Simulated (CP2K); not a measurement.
# Core excitations of acetylene at the C K edge

The C K edge of one free molecule of acetylene (C₂H₂), computed by linear-response time-dependent DFT in CP2K (PBE with 45 % exact exchange, aug-cc-pVTZ basis) at a relaxed geometry; the core level is corrected by the GW2X method. Each line is drawn as a Gaussian of 0.6 eV full width. The dashed line marks the ionisation threshold.

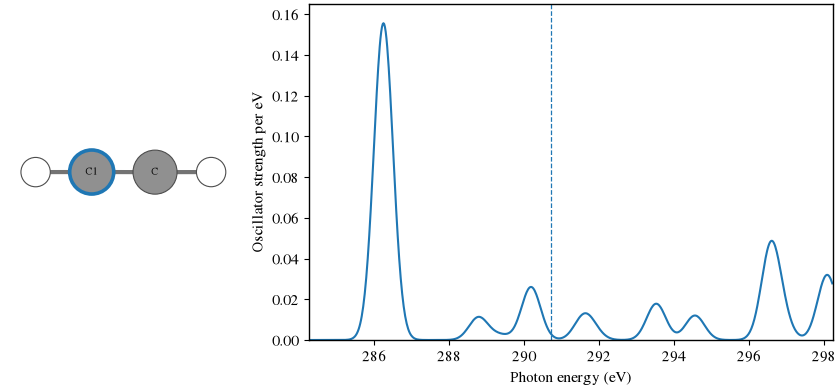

The first maximum lies at 286.2 eV, 4.5 eV below the threshold at 290.7 eV. C1 stands for two atoms with the same bonds; the curves are for one atom. C 1s lines computed in this way lie anywhere from about right to 2.5 eV too high, depending on the molecule; vibrations are left out. Lines above the threshold stand for a continuum and depend on the basis set.

Cost of the run (CP2K, core-level spectrum, PBEh(45%), all-electron, C2H2, 4 atoms, basis aug-cc-pVTZ): 11 s of wall time on 2 threads of Arm Neoverse V2, shared host.
